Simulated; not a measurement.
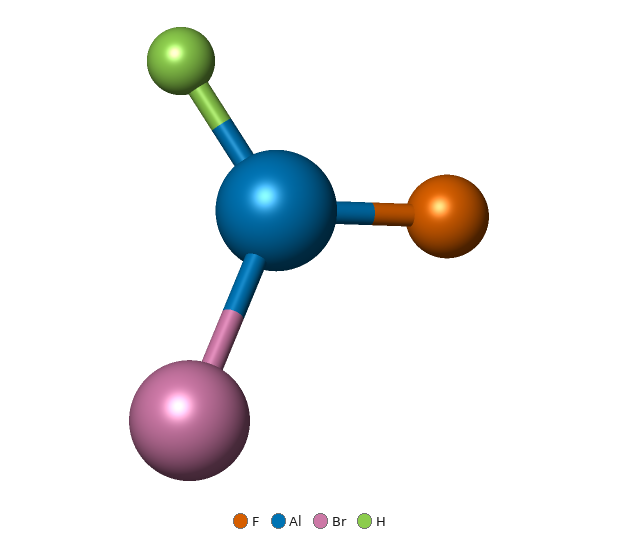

The geometry was computed by an optimisation with PBE0-D4/def2-TZVP. No frequency run is at hand to confirm it as a minimum. Method: RKS PBE0-D4/def2-TZVP.

Predict the main results.

The species is AlBrFH (`[F][AlH][Br]`).
- dipole moment: 1.18 D

Timing: the PBE0-D4/def2-TZVP relaxation behind this (4 atoms in its input) took 11 s of wall time on 2 threads (processor not recorded). The program was a development build.
